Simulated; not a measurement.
# Molecular dynamics, with input and output: C₂H₈ClGa (part 1 of 3)

- system: C₂H₈ClGa
- method: RKS BHLYP-D4/def2-SVP

It belongs to a series of runs on one base structure; here: dynamics from the highest image of the converged band. Figures and captions count atoms from 1; the log counts them from 0 in places.

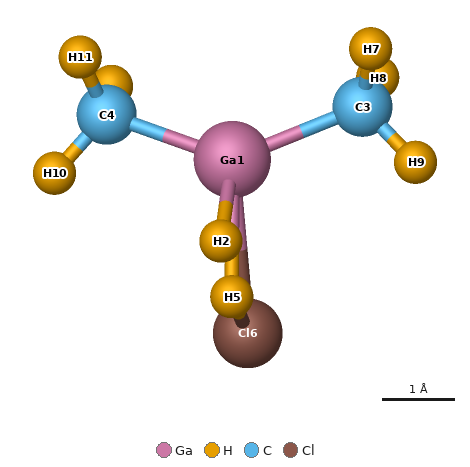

*The input geometry (ball-and-stick view, seen at a tilt; atoms are numbered from 1 in the order of the input). Sticks mark near contacts.*

Bond lengths as drawn: Cl–Ga 2.60 Å, Cl–H 1.49 Å, C–Ga 1.96 Å, C–H 1.09 Å and Ga–H 1.70 to 1.96 Å.

The input:
```yaml
crystal:
  periodic: [false, false, false]
  atoms:
    - { symbol: Ga, position_ang: [0.185236, 0.005925, 0.101951] }
    - { symbol: H, position_ang: [1.388878, -0.521269, 1.186586] }
    - { symbol: C, position_ang: [0.594203, -0.533897, -1.733457] }
    - { symbol: C, position_ang: [-0.913729, 1.418242, 0.892879] }
    - { symbol: H, position_ang: [0.674132, -1.373922, 1.404897] }
    - { symbol: Cl, position_ang: [-0.574491, -2.180051, 1.292975] }
    - { symbol: H, position_ang: [1.299751, 0.16805, -2.18812] }
    - { symbol: H, position_ang: [-0.31247, -0.546144, -2.343909] }
    - { symbol: H, position_ang: [1.040085, -1.530212, -1.750729] }
    - { symbol: H, position_ang: [-1.077577, 1.228305, 1.95529] }
    - { symbol: H, position_ang: [-0.419373, 2.388604, 0.787301] }
    - { symbol: H, position_ang: [-1.884745, 1.476469, 0.394237] }
basis:
  gaussian: { orbitals: def2-SVP }
hamiltonian:
  xc: { name: BHLYP }
  dispersion: d4
md:
  timestep: 0.5
  n_steps: 200
  ensemble: nve
  temperature: 100.0
  initial_velocities: maxwell_boltzmann
  seed: 3058
```

Run on 2 threads of Intel Xeon (Sapphire Rapids), 16 GiB of memory available, shared host.

Launch command:
```bash
dft run input.yaml --threads 2 --pin off --max-ram 3072MiB --backend cpu --events-out ev --progress --plain --runs-dir out
```

Output:
```
Engine: dft, x86_64-unknown-linux-gnu
Functional definition: BHLYP
  parameter a = 0.5
  exchange = (1 - a)*b88_x + a*exact_x
  correlation = lyp_c
1275 factors; integrals over basis functions are off by at most 3.7e-4 eV
mean field evaluation 1: about -67084.6467 eV, gradient 5.0e1 eV
mean field evaluation 2: about -67085.9754 eV, gradient 4.4e1 eV
mean field evaluation 4: about -67090.4782 eV, gradient 1.4e0 eV
mean field evaluation 8: about -67090.5042 eV, gradient 2.7e-2 eV
mean field -67090.50419201 eV, -2465.5305534793 hartree, gradient 2.3e-5 eV, S^2 0.000000; 0 other end points of the search recorded, 0 dependent functions left out
the calculation of the forces begins
reference -67090.50437039 eV, -2465.5305600348 hartree; 34, 34 occupied and 84, 84 virtual orbitals, 1275 factors
md step     0: t =     0.00 fs  T =   100.0 K  F+E_penalty+E_count = -67090.82365564 eV  E_kin = 0.129260 eV  conserved = -67090.69439564 eV  (25 SCF iters)
these checks for a lower state are left out or cut short: starts, cluster_reference, orbital_swaps, neighbouring_geometries, increment
1275 factors; integrals over basis functions are off by at most 3.7e-4 eV
mean field evaluation 16: about -67090.4731 eV, gradient 7.3e-1 eV
mean field -67090.49838115 eV, -2465.5303399342 hartree, gradient 1.8e-5 eV, S^2 0.000000; 0 other end points of the search recorded, 0 dependent functions left out
the calculation of the forces begins
reference -67090.49855958 eV, -2465.5303464913 hartree; 34, 34 occupied and 84, 84 virtual orbitals, 1275 factors
md step     1: t =     0.50 fs  T =    95.6 K  F+E_penalty+E_count = -67090.81784703 eV  E_kin = 0.123572 eV  conserved = -67090.69427469 eV  (25 SCF iters)
[... from here on the SCF iterations and repeated set-up lines of each step are left out, up to the last step ...]
md step     2: t =     1.00 fs  T =    83.7 K  F+E_penalty+E_count = -67090.80213240 eV  E_kin = 0.108177 eV  conserved = -67090.69395508 eV  (25 SCF iters)
md step     3: t =     1.50 fs  T =    68.0 K  F+E_penalty+E_count = -67090.78150289 eV  E_kin = 0.087957 eV  conserved = -67090.69354576 eV  (25 SCF iters)
md step     4: t =     2.00 fs  T =    53.5 K  F+E_penalty+E_count = -67090.76234115 eV  E_kin = 0.069149 eV  conserved = -67090.69319232 eV  (25 SCF iters)
md step     5: t =     2.50 fs  T =    44.2 K  F+E_penalty+E_count = -67090.75015084 eV  E_kin = 0.057128 eV  conserved = -67090.69302268 eV  (24 SCF iters)
md step     6: t =     3.00 fs  T =    42.2 K  F+E_penalty+E_count = -67090.74758098 eV  E_kin = 0.054489 eV  conserved = -67090.69309149 eV  (24 SCF iters)
md step     7: t =     3.50 fs  T =    46.6 K  F+E_penalty+E_count = -67090.75357660 eV  E_kin = 0.060219 eV  conserved = -67090.69335753 eV  (24 SCF iters)
md step     8: t =     4.00 fs  T =    54.4 K  F+E_penalty+E_count = -67090.76400106 eV  E_kin = 0.070294 eV  conserved = -67090.69370663 eV  (25 SCF iters)
md step     9: t =     4.50 fs  T =    61.4 K  F+E_penalty+E_count = -67090.77339112 eV  E_kin = 0.079386 eV  conserved = -67090.69400479 eV  (25 SCF iters)
md step    10: t =     5.00 fs  T =    64.1 K  F+E_penalty+E_count = -67090.77704681 eV  E_kin = 0.082898 eV  conserved = -67090.69414907 eV  (25 SCF iters)
md step    11: t =     5.50 fs  T =    60.8 K  F+E_penalty+E_count = -67090.77266482 eV  E_kin = 0.078569 eV  conserved = -67090.69409589 eV  (25 SCF iters)
md step    12: t =     6.00 fs  T =    52.0 K  F+E_penalty+E_count = -67090.76105187 eV  E_kin = 0.067187 eV  conserved = -67090.69386506 eV  (25 SCF iters)
md step    13: t =     6.50 fs  T =    40.5 K  F+E_penalty+E_count = -67090.74582003 eV  E_kin = 0.052288 eV  conserved = -67090.69353166 eV  (25 SCF iters)
md step    14: t =     7.00 fs  T =    30.2 K  F+E_penalty+E_count = -67090.73220080 eV  E_kin = 0.038995 eV  conserved = -67090.69320562 eV  (24 SCF iters)
md step    15: t =     7.50 fs  T =    25.0 K  F+E_penalty+E_count = -67090.72530045 eV  E_kin = 0.032298 eV  conserved = -67090.69300195 eV  (25 SCF iters)
md step    16: t =     8.00 fs  T =    27.3 K  F+E_penalty+E_count = -67090.72829898 eV  E_kin = 0.035300 eV  conserved = -67090.69299917 eV  (24 SCF iters)
md step    17: t =     8.50 fs  T =    37.2 K  F+E_penalty+E_count = -67090.74123128 eV  E_kin = 0.048025 eV  conserved = -67090.69320599 eV  (24 SCF iters)
md step    18: t =     9.00 fs  T =    52.1 K  F+E_penalty+E_count = -67090.76085771 eV  E_kin = 0.067303 eV  conserved = -67090.69355513 eV  (25 SCF iters)
md step    19: t =     9.50 fs  T =    67.9 K  F+E_penalty+E_count = -67090.78171186 eV  E_kin = 0.087781 eV  conserved = -67090.69393036 eV  (25 SCF iters)
md step    20: t =    10.00 fs  T =    80.2 K  F+E_penalty+E_count = -67090.79791961 eV  E_kin = 0.103711 eV  conserved = -67090.69420869 eV  (26 SCF iters)
md step    21: t =    10.50 fs  T =    85.7 K  F+E_penalty+E_count = -67090.80512952 eV  E_kin = 0.110829 eV  conserved = -67090.69430055 eV  (25 SCF iters)
md step    22: t =    11.00 fs  T =    83.4 K  F+E_penalty+E_count = -67090.80193024 eV  E_kin = 0.107756 eV  conserved = -67090.69417445 eV  (25 SCF iters)
md step    23: t =    11.50 fs  T =    74.6 K  F+E_penalty+E_count = -67090.79033754 eV  E_kin = 0.096469 eV  conserved = -67090.69386870 eV  (25 SCF iters)
md step    24: t =    12.00 fs  T =    63.2 K  F+E_penalty+E_count = -67090.77516509 eV  E_kin = 0.081678 eV  conserved = -67090.69348757 eV  (25 SCF iters)
md step    25: t =    12.50 fs  T =    53.5 K  F+E_penalty+E_count = -67090.76238034 eV  E_kin = 0.069210 eV  conserved = -67090.69317027 eV  (25 SCF iters)
md step    26: t =    13.00 fs  T =    49.4 K  F+E_penalty+E_count = -67090.75693751 eV  E_kin = 0.063900 eV  conserved = -67090.69303796 eV  (25 SCF iters)
md step    27: t =    13.50 fs  T =    52.4 K  F+E_penalty+E_count = -67090.76090640 eV  E_kin = 0.067766 eV  conserved = -67090.69314049 eV  (25 SCF iters)
md step    28: t =    14.00 fs  T =    61.3 K  F+E_penalty+E_count = -67090.77271066 eV  E_kin = 0.079278 eV  conserved = -67090.69343237 eV  (25 SCF iters)
md step    29: t =    14.50 fs  T =    72.7 K  F+E_penalty+E_count = -67090.78783021 eV  E_kin = 0.094035 eV  conserved = -67090.69379476 eV  (25 SCF iters)
md step    30: t =    15.00 fs  T =    82.4 K  F+E_penalty+E_count = -67090.80063653 eV  E_kin = 0.106548 eV  conserved = -67090.69408878 eV  (25 SCF iters)
md step    31: t =    15.50 fs  T =    86.9 K  F+E_penalty+E_count = -67090.80655768 eV  E_kin = 0.112349 eV  conserved = -67090.69420834 eV  (25 SCF iters)
md step    32: t =    16.00 fs  T =    84.8 K  F+E_penalty+E_count = -67090.80375127 eV  E_kin = 0.109639 eV  conserved = -67090.69411182 eV  (25 SCF iters)
md step    33: t =    16.50 fs  T =    77.3 K  F+E_penalty+E_count = -67090.79377054 eV  E_kin = 0.099940 eV  conserved = -67090.69383037 eV  (25 SCF iters)
md step    34: t =    17.00 fs  T =    67.8 K  F+E_penalty+E_count = -67090.78107684 eV  E_kin = 0.087619 eV  conserved = -67090.69345738 eV  (25 SCF iters)
md step    35: t =    17.50 fs  T =    60.7 K  F+E_penalty+E_count = -67090.77156089 eV  E_kin = 0.078439 eV  conserved = -67090.69312211 eV  (25 SCF iters)
md step    36: t =    18.00 fs  T =    60.0 K  F+E_penalty+E_count = -67090.77051567 eV  E_kin = 0.077571 eV  conserved = -67090.69294487 eV  (26 SCF iters)
md step    37: t =    18.50 fs  T =    67.9 K  F+E_penalty+E_count = -67090.78076211 eV  E_kin = 0.087773 eV  conserved = -67090.69298872 eV  (25 SCF iters)
md step    38: t =    19.00 fs  T =    83.9 K  F+E_penalty+E_count = -67090.80166723 eV  E_kin = 0.108434 eV  conserved = -67090.69323274 eV  (25 SCF iters)
md step    39: t =    19.50 fs  T =   105.1 K  F+E_penalty+E_count = -67090.82945812 eV  E_kin = 0.135873 eV  conserved = -67090.69358488 eV  (26 SCF iters)
md step    40: t =    20.00 fs  T =   127.4 K  F+E_penalty+E_count = -67090.85864869 eV  E_kin = 0.164726 eV  conserved = -67090.69392262 eV  (26 SCF iters)
md step    41: t =    20.50 fs  T =   146.8 K  F+E_penalty+E_count = -67090.88395519 eV  E_kin = 0.189817 eV  conserved = -67090.69413813 eV  (26 SCF iters)
md step    42: t =    21.00 fs  T =   160.8 K  F+E_penalty+E_count = -67090.90200513 eV  E_kin = 0.207838 eV  conserved = -67090.69416727 eV  (31 SCF iters)
md step    43: t =    21.50 fs  T =   168.9 K  F+E_penalty+E_count = -67090.91235873 eV  E_kin = 0.218355 eV  conserved = -67090.69400374 eV  (31 SCF iters)
md step    44: t =    22.00 fs  T =   173.2 K  F+E_penalty+E_count = -67090.91760317 eV  E_kin = 0.223901 eV  conserved = -67090.69370216 eV  (31 SCF iters)
md step    45: t =    22.50 fs  T =   177.2 K  F+E_penalty+E_count = -67090.92247351 eV  E_kin = 0.229106 eV  conserved = -67090.69336782 eV  (26 SCF iters)
md step    46: t =    23.00 fs  T =   184.9 K  F+E_penalty+E_count = -67090.93218545 eV  E_kin = 0.239059 eV  conserved = -67090.69312681 eV  (26 SCF iters)
md step    47: t =    23.50 fs  T =   199.1 K  F+E_penalty+E_count = -67090.95047881 eV  E_kin = 0.257403 eV  conserved = -67090.69307571 eV  (26 SCF iters)
md step    48: t =    24.00 fs  T =   220.4 K  F+E_penalty+E_count = -67090.97812736 eV  E_kin = 0.284889 eV  conserved = -67090.69323824 eV  (26 SCF iters)
md step    49: t =    24.50 fs  T =   246.8 K  F+E_penalty+E_count = -67091.01258201 eV  E_kin = 0.319030 eV  conserved = -67090.69355155 eV  (25 SCF iters)
md step    50: t =    25.00 fs  T =   274.7 K  F+E_penalty+E_count = -67091.04894418 eV  E_kin = 0.355049 eV  conserved = -67090.69389520 eV  (30 SCF iters, 3 dispersion substeps)
md step    51: t =    25.50 fs  T =   299.9 K  F+E_penalty+E_count = -67091.08184078 eV  E_kin = 0.387699 eV  conserved = -67090.69414175 eV  (30 SCF iters, 3 dispersion substeps)
md step    52: t =    26.00 fs  T =   319.7 K  F+E_penalty+E_count = -67091.10740850 eV  E_kin = 0.413201 eV  conserved = -67090.69420705 eV  (30 SCF iters, 3 dispersion substeps)
md step    53: t =    26.50 fs  T =   333.1 K  F+E_penalty+E_count = -67091.12462519 eV  E_kin = 0.430549 eV  conserved = -67090.69407577 eV  (30 SCF iters, 3 dispersion substeps)
md step    54: t =    27.00 fs  T =   341.8 K  F+E_penalty+E_count = -67091.13556662 eV  E_kin = 0.441764 eV  conserved = -67090.69380242 eV  (30 SCF iters, 3 dispersion substeps)
md step    55: t =    27.50 fs  T =   349.0 K  F+E_penalty+E_count = -67091.14456338 eV  E_kin = 0.451074 eV  conserved = -67090.69348968 eV  (30 SCF iters, 3 dispersion substeps)
md step    56: t =    28.00 fs  T =   358.5 K  F+E_penalty+E_count = -67091.15659843 eV  E_kin = 0.463349 eV  conserved = -67090.69324948 eV  (30 SCF iters, 3 dispersion substeps)
md step    57: t =    28.50 fs  T =   373.2 K  F+E_penalty+E_count = -67091.17555494 eV  E_kin = 0.482396 eV  conserved = -67090.69315906 eV  (30 SCF iters, 3 dispersion substeps)
md step    58: t =    29.00 fs  T =   394.4 K  F+E_penalty+E_count = -67091.20298054 eV  E_kin = 0.509743 eV  conserved = -67090.69323743 eV  (25 SCF iters, 3 dispersion substeps)
md step    59: t =    29.50 fs  T =   421.1 K  F+E_penalty+E_count = -67091.23774823 eV  E_kin = 0.544298 eV  conserved = -67090.69345065 eV  (30 SCF iters, 3 dispersion substeps)
md step    60: t =    30.00 fs  T =   450.9 K  F+E_penalty+E_count = -67091.27654422 eV  E_kin = 0.582807 eV  conserved = -67090.69373730 eV  (26 SCF iters, 3 dispersion substeps)
md step    61: t =    30.50 fs  T =   480.3 K  F+E_penalty+E_count = -67091.31483709 eV  E_kin = 0.620813 eV  conserved = -67090.69402411 eV  (30 SCF iters, 3 dispersion substeps)
md step    62: t =    31.00 fs  T =   505.8 K  F+E_penalty+E_count = -67091.34807500 eV  E_kin = 0.653844 eV  conserved = -67090.69423053 eV  (31 SCF iters, 3 dispersion substeps)
md step    63: t =    31.50 fs  T =   525.1 K  F+E_penalty+E_count = -67091.37299598 eV  E_kin = 0.678715 eV  conserved = -67090.69428111 eV  (31 SCF iters, 3 dispersion substeps)
md step    64: t =    32.00 fs  T =   537.4 K  F+E_penalty+E_count = -67091.38881288 eV  E_kin = 0.694675 eV  conserved = -67090.69413830 eV  (31 SCF iters, 3 dispersion substeps)
md step    65: t =    32.50 fs  T =   544.6 K  F+E_penalty+E_count = -67091.39777120 eV  E_kin = 0.703937 eV  conserved = -67090.69383450 eV  (31 SCF iters, 3 dispersion substeps)
md step    66: t =    33.00 fs  T =   550.2 K  F+E_penalty+E_count = -67091.40460166 eV  E_kin = 0.711124 eV  conserved = -67090.69347738 eV  (31 SCF iters, 3 dispersion substeps)
md step    67: t =    33.50 fs  T =   558.3 K  F+E_penalty+E_count = -67091.41482893 eV  E_kin = 0.721617 eV  conserved = -67090.69321148 eV  (25 SCF iters, 3 dispersion substeps)
md step    68: t =    34.00 fs  T =   572.0 K  F+E_penalty+E_count = -67091.43252898 eV  E_kin = 0.739373 eV  conserved = -67090.69315586 eV  (25 SCF iters, 3 dispersion substeps)
md step    69: t =    34.50 fs  T =   592.0 K  F+E_penalty+E_count = -67091.45851037 eV  E_kin = 0.765165 eV  conserved = -67090.69334573 eV  (24 SCF iters, 3 dispersion substeps)
md step    70: t =    35.00 fs  T =   615.9 K  F+E_penalty+E_count = -67091.48979651 eV  E_kin = 0.796086 eV  conserved = -67090.69371057 eV  (25 SCF iters, 3 dispersion substeps)
md step    71: t =    35.50 fs  T =   639.5 K  F+E_penalty+E_count = -67091.52072558 eV  E_kin = 0.826625 eV  conserved = -67090.69410049 eV  (30 SCF iters, 3 dispersion substeps)
md step    72: t =    36.00 fs  T =   658.3 K  F+E_penalty+E_count = -67091.54527076 eV  E_kin = 0.850924 eV  conserved = -67090.69434654 eV  (30 SCF iters, 3 dispersion substeps)
md step    73: t =    36.50 fs  T =   669.4 K  F+E_penalty+E_count = -67091.55964912 eV  E_kin = 0.865316 eV  conserved = -67090.69433311 eV  (29 SCF iters, 3 dispersion substeps)
md step    74: t =    37.00 fs  T =   673.1 K  F+E_penalty+E_count = -67091.56409291 eV  E_kin = 0.870037 eV  conserved = -67090.69405574 eV  (30 SCF iters, 3 dispersion substeps)
md step    75: t =    37.50 fs  T =   672.5 K  F+E_penalty+E_count = -67091.56289100 eV  E_kin = 0.869255 eV  conserved = -67090.69363600 eV  (30 SCF iters, 3 dispersion substeps)
md step    76: t =    38.00 fs  T =   672.5 K  F+E_penalty+E_count = -67091.56251497 eV  E_kin = 0.869250 eV  conserved = -67090.69326459 eV  (25 SCF iters, 3 dispersion substeps)
md step    77: t =    38.50 fs  T =   677.4 K  F+E_penalty+E_count = -67091.56869854 eV  E_kin = 0.875601 eV  conserved = -67090.69309728 eV  (25 SCF iters, 3 dispersion substeps)
md step    78: t =    39.00 fs  T =   689.2 K  F+E_penalty+E_count = -67091.58405412 eV  E_kin = 0.890883 eV  conserved = -67090.69317110 eV  (25 SCF iters, 3 dispersion substeps)
md step    79: t =    39.50 fs  T =   707.2 K  F+E_penalty+E_count = -67091.60747764 eV  E_kin = 0.914073 eV  conserved = -67090.69340510 eV  (26 SCF iters, 3 dispersion substeps)
md step    80: t =    40.00 fs  T =   728.5 K  F+E_penalty+E_count = -67091.63533931 eV  E_kin = 0.941664 eV  conserved = -67090.69367503 eV  (25 SCF iters, 3 dispersion substeps)
md step    81: t =    40.50 fs  T =   750.0 K  F+E_penalty+E_count = -67091.66338819 eV  E_kin = 0.969504 eV  conserved = -67090.69388420 eV  (25 SCF iters, 3 dispersion substeps)
md step    82: t =    41.00 fs  T =   769.2 K  F+E_penalty+E_count = -67091.68827011 eV  E_kin = 0.994278 eV  conserved = -67090.69399251 eV  (25 SCF iters, 3 dispersion substeps)
md step    83: t =    41.50 fs  T =   784.6 K  F+E_penalty+E_count = -67091.70821716 eV  E_kin = 1.014218 eV  conserved = -67090.69399949 eV  (25 SCF iters, 3 dispersion substeps)
md step    84: t =    42.00 fs  T =   796.2 K  F+E_penalty+E_count = -67091.72309978 eV  E_kin = 1.029178 eV  conserved = -67090.69392181 eV  (25 SCF iters, 3 dispersion substeps)
md step    85: t =    42.50 fs  T =   804.9 K  F+E_penalty+E_count = -67091.73417061 eV  E_kin = 1.040388 eV  conserved = -67090.69378297 eV  (25 SCF iters, 3 dispersion substeps)
md step    86: t =    43.00 fs  T =   812.4 K  F+E_penalty+E_count = -67091.74367006 eV  E_kin = 1.050056 eV  conserved = -67090.69361359 eV  (25 SCF iters, 3 dispersion substeps)
md step    87: t =    43.50 fs  T =   820.7 K  F+E_penalty+E_count = -67091.75430672 eV  E_kin = 1.060853 eV  conserved = -67090.69345410 eV  (25 SCF iters, 3 dispersion substeps)
md step    88: t =    44.00 fs  T =   831.8 K  F+E_penalty+E_count = -67091.76860032 eV  E_kin = 1.075249 eV  conserved = -67090.69335115 eV  (24 SCF iters, 3 dispersion substeps)
md step    89: t =    44.50 fs  T =   847.0 K  F+E_penalty+E_count = -67091.78813984 eV  E_kin = 1.094788 eV  conserved = -67090.69335197 eV  (25 SCF iters, 3 dispersion substeps)
md step    90: t =    45.00 fs  T =   866.0 K  F+E_penalty+E_count = -67091.81286745 eV  E_kin = 1.119381 eV  conserved = -67090.69348630 eV  (26 SCF iters, 3 dispersion substeps)
md step    91: t =    45.50 fs  T =   887.3 K  F+E_penalty+E_count = -67091.84063913 eV  E_kin = 1.146897 eV  conserved = -67090.69374218 eV  (25 SCF iters, 3 dispersion substeps)
md step    92: t =    46.00 fs  T =   907.8 K  F+E_penalty+E_count = -67091.86745771 eV  E_kin = 1.173418 eV  conserved = -67090.69404005 eV  (31 SCF iters, 3 dispersion substeps)
md step    93: t =    46.50 fs  T =   924.1 K  F+E_penalty+E_count = -67091.88873019 eV  E_kin = 1.194483 eV  conserved = -67090.69424728 eV  (31 SCF iters, 3 dispersion substeps)
md step    94: t =    47.00 fs  T =   933.8 K  F+E_penalty+E_count = -67091.90130121 eV  E_kin = 1.207054 eV  conserved = -67090.69424757 eV  (30 SCF iters, 3 dispersion substeps)
md step    95: t =    47.50 fs  T =   937.0 K  F+E_penalty+E_count = -67091.90520954 eV  E_kin = 1.211188 eV  conserved = -67090.69402161 eV  (30 SCF iters, 3 dispersion substeps)
md step    96: t =    48.00 fs  T =   936.3 K  F+E_penalty+E_count = -67091.90397238 eV  E_kin = 1.210304 eV  conserved = -67090.69366854 eV  (30 SCF iters, 3 dispersion substeps)
md step    97: t =    48.50 fs  T =   935.9 K  F+E_penalty+E_count = -67091.90307116 eV  E_kin = 1.209720 eV  conserved = -67090.69335071 eV  (26 SCF iters, 3 dispersion substeps)
md step    98: t =    49.00 fs  T =   939.4 K  F+E_penalty+E_count = -67091.90746913 eV  E_kin = 1.214266 eV  conserved = -67090.69320312 eV  (26 SCF iters, 3 dispersion substeps)
md step    99: t =    49.50 fs  T =   948.7 K  F+E_penalty+E_count = -67091.91951810 eV  E_kin = 1.226247 eV  conserved = -67090.69327093 eV  (26 SCF iters, 3 dispersion substeps)
md step   100: t =    50.00 fs  T =   963.0 K  F+E_penalty+E_count = -67091.93821633 eV  E_kin = 1.244711 eV  conserved = -67090.69350522 eV  (25 SCF iters, 3 dispersion substeps)
md step   101: t =    50.50 fs  T =   979.5 K  F+E_penalty+E_count = -67091.95992515 eV  E_kin = 1.266125 eV  conserved = -67090.69380027 eV  (25 SCF iters, 3 dispersion substeps)
md step   102: t =    51.00 fs  T =   994.9 K  F+E_penalty+E_count = -67091.98000229 eV  E_kin = 1.285961 eV  conserved = -67090.69404139 eV  (32 SCF iters, 3 dispersion substeps)
md step   103: t =    51.50 fs  T =  1006.1 K  F+E_penalty+E_count = -67091.99461755 eV  E_kin = 1.300474 eV  conserved = -67090.69414331 eV  (30 SCF iters, 3 dispersion substeps)
md step   104: t =    52.00 fs  T =  1011.9 K  F+E_penalty+E_count = -67092.00210400 eV  E_kin = 1.308021 eV  conserved = -67090.69408325 eV  (32 SCF iters, 3 dispersion substeps)
md step   105: t =    52.50 fs  T =  1013.0 K  F+E_penalty+E_count = -67092.00333656 eV  E_kin = 1.309427 eV  conserved = -67090.69390920 eV  (32 SCF iters, 3 dispersion substeps)
```

Timing: the BHLYP-D4/def2-SVP dynamics run behind this (12 atoms in its input) took 8.9 min on 2 threads of Intel Xeon Platinum 8488C (Sapphire Rapids). The machine was shared, and the program was a development build.
